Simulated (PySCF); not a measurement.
C$_{2}$H$_{13}$PSi$_{3}$

```yaml
atoms:
  - { symbol: C, position_ang: [-1.7893, -2.0509, 0.4508] }
  - { symbol: C, position_ang: [-1.8214, -0.6032, -0.0206] }
  - { symbol: Si, position_ang: [-0.3138, 0.4180, 0.5747] }
  - { symbol: Si, position_ang: [-0.4500, 2.6173, -0.1867] }
  - { symbol: Si, position_ang: [1.6206, -0.7310, -0.0540] }
  - { symbol: P, position_ang: [3.2574, 0.8000, -0.1354] }
  - { symbol: H, position_ang: [-2.6710, -2.5917, 0.1100] }
  - { symbol: H, position_ang: [-0.9070, -2.5594, 0.0665] }
  - { symbol: H, position_ang: [-1.7623, -2.0973, 1.5369] }
  - { symbol: H, position_ang: [-2.7403, -0.1348, 0.3348] }
  - { symbol: H, position_ang: [-1.8724, -0.5864, -1.1108] }
  - { symbol: H, position_ang: [-0.4060, 0.3842, 2.0553] }
  - { symbol: H, position_ang: [-0.6321, 2.6841, -1.6393] }
  - { symbol: H, position_ang: [0.7814, 3.3390, 0.1329] }
  - { symbol: H, position_ang: [-1.5572, 3.3795, 0.3978] }
  - { symbol: H, position_ang: [2.0496, -1.8609, 0.7896] }
  - { symbol: H, position_ang: [1.6044, -1.2877, -1.4157] }
  - { symbol: H, position_ang: [3.3035, 0.9933, 1.2309] }
  - { symbol: H, position_ang: [4.2962, -0.1030, -0.0946] }
```

Geometry: GFN2-xTB.

Theory: PySCF, PBE0/pcSseg-1, SCF density, gas phase, non-relativistic.

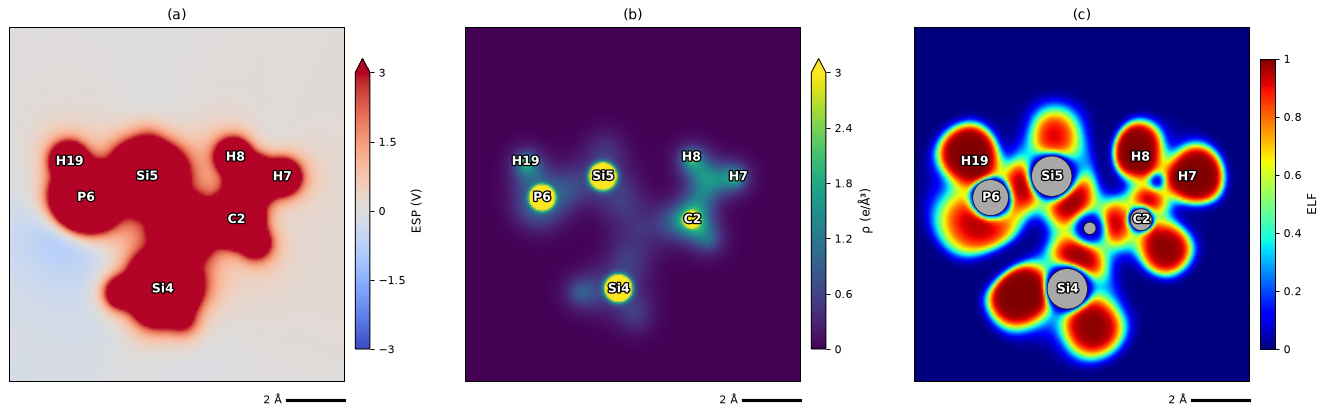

Figure 1. (a) electrostatic potential; (b) electron density; (c) ELF on the plane of atoms Si5, P6 and H19. Grey discs cover the atomic cores in the ELF map.

Interpret the plot.

Answer.
- The section cuts through C, Si, P and H sites.
- Si–P (2.24 Å): ρ is about 0.74 e/Å³ halfway; the ELF peaks at about 0.95 between the atoms: a shared electron pair.
- P–H (1.38 Å): the density is about 1.1 e/Å³ at the midpoint; the ELF climbs to about 1 towards the hydrogen, as it does in any bond to H.
- The ELF also peaks beside P6, away from the bonds: lone-pair regions.
- In this plane, outside the dense part of the molecule, the potential is most negative (−0.7 V) near P6.

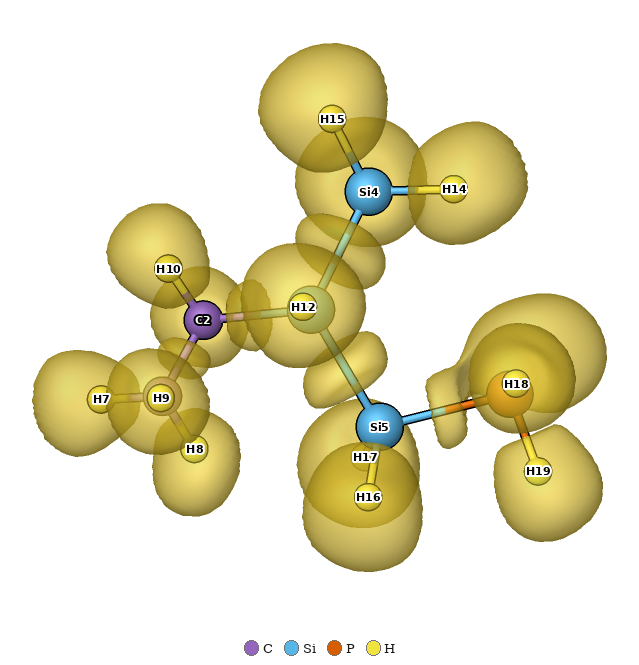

Figure 2. Isosurface of the ELF at 0.8 (yellow), seen across its widest extent. Core shells and regions of very low density are left out.

Where are the electrons localised?

Answer. At this value the surface marks out one region between bonded C–C atoms (shared pairs), one region between bonded C–Si atoms (shared pairs), two regions between bonded Si–Si atoms (shared pairs), 13 regions around hydrogen nuclei and one region on P in which the atom's valence shell and bonds are merged.


C–C (1.52 Å): the ELF peaks at about 0.95 between the atoms (localised, covalent bonding). C–Si (1.92 Å): the ELF peaks at about 0.95 between the atoms, as expected for a shared electron pair.

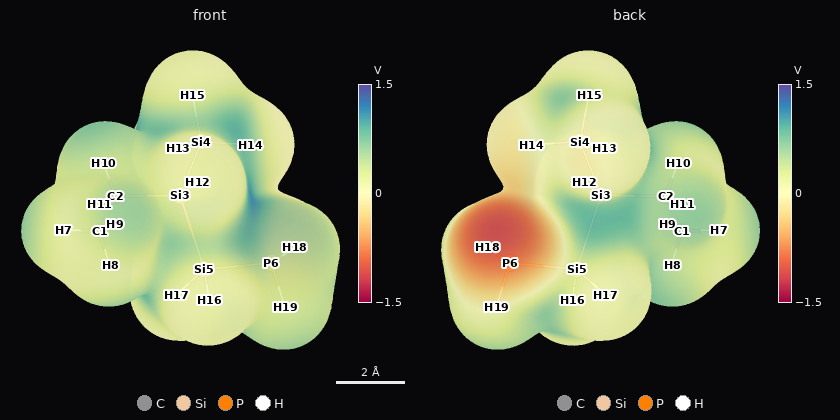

Figure 3. The electrostatic potential painted on the density surface at 0.002 e/bohr³, seen from the front and from behind; red is negative and blue positive.

Which sites attract a positive test charge, and which a negative one?

Answer. A positive charge is drawn to the negative regions and a negative charge to the positive ones. The most negative region (about −1.1 V, or −25 kcal/mol for a unit charge) lies over P6, the most positive (about +1.1 V, or +25 kcal/mol for a unit charge) over Si3 and Si4.

Run time: the PBE0/pcSseg-1 NMR shielding run behind this (19 atoms in its input) needed 77 s of wall time on one thread of Arm Neoverse N1, with a peak memory of 0.88 GiB. The host was shared with other jobs.
